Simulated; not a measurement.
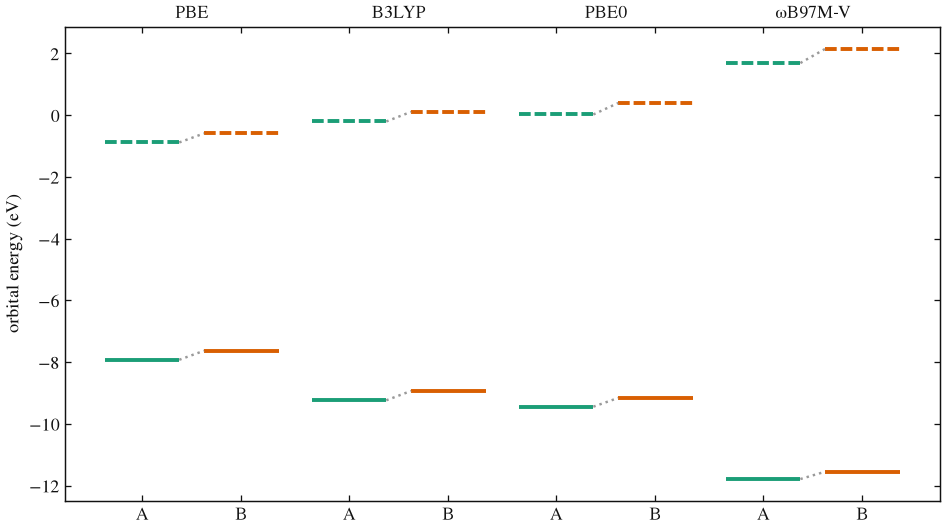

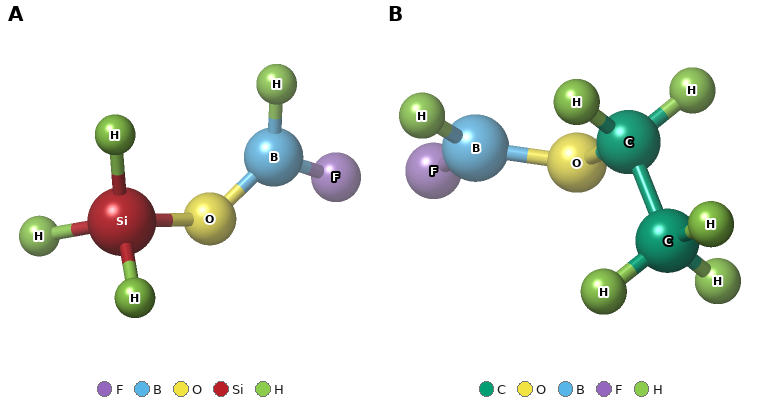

One change: A, BSiH₄OF (SMILES FBO[SiH3]), becomes B, C₂H₆BFO (SMILES CCOBF). SiH₃ on O is replaced by C₂H₅. HOMO (solid) and LUMO (dashed) computed in def2-TZVPP at PBE0-D4/def2-TZVP geometries, both minima by their frequencies, gas phase. Empty levels above zero depend strongly on the basis.

Q: What does the change do to HOMO and LUMO?

A: PBE: the HOMO rises by 0.29 eV, the LUMO rises by 0.29 eV, and the separation goes from 7.04 to 7.04 eV. B3LYP: the HOMO rises by 0.30 eV, the LUMO rises by 0.31 eV, and the separation goes from 9.03 to 9.04 eV. PBE0: the HOMO rises by 0.28 eV, the LUMO rises by 0.37 eV, and the separation goes from 9.47 to 9.55 eV. ωB97M-V: the HOMO rises by 0.24 eV, the LUMO rises by 0.46 eV, and the separation goes from 13.48 to 13.70 eV.

Q: Do the functionals agree on the effect?

A: They agree on the direction for both levels; the HOMO shift lies between 0.24 and 0.30 eV and the LUMO shift between 0.29 and 0.46 eV, while the separations themselves differ by up to 6.7 eV between functionals.

Caveats: one conformer of each flexible molecule.
